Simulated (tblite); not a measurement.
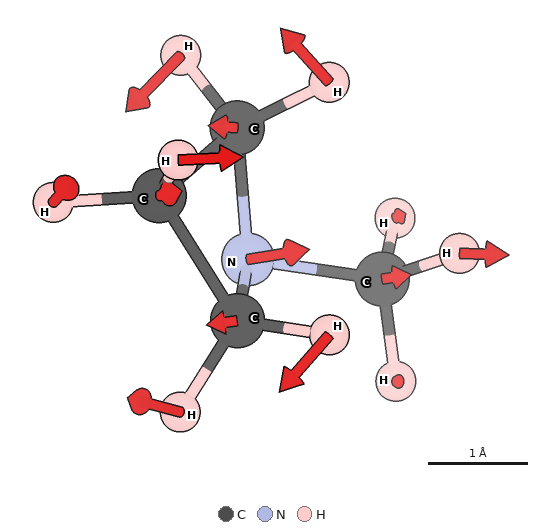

This is a relaxation of C4H9N. The starting structure is drawn; red arrows show the displacements, 5 times their true length. The two geometries are superimposed by the best rigid fit.

Style: ball-and-stick. Shown from a free direction.

Computed with tblite 0.8.0, GFN2-xTB geometry optimisation, gas phase. 

> What did the optimiser do to the structure, and how much energy did it gain?

The atom that moves furthest after the best rigid fit is an H atom (0.19 Å). Largest moves by element: H 0.19 Å, N 0.14 Å, C 0.07 Å. Near-neighbour distances that change, for instance: C–N 1.475 → 1.437 Å, C–N 1.489 → 1.465 Å, C–C 1.555 → 1.533 Å, C–H 1.090 → 1.098 Å. Bond angles that change, for instance: C–N–C 109.6° → 118.1°, N–C–H 117.0° → 113.7°, C–C–H 114.2° → 117.4°. After 42 geometry steps the energy has fallen by 0.270 eV. Cost: 0.25 s on 1 thread of Arm Neoverse N1, on a shared host.
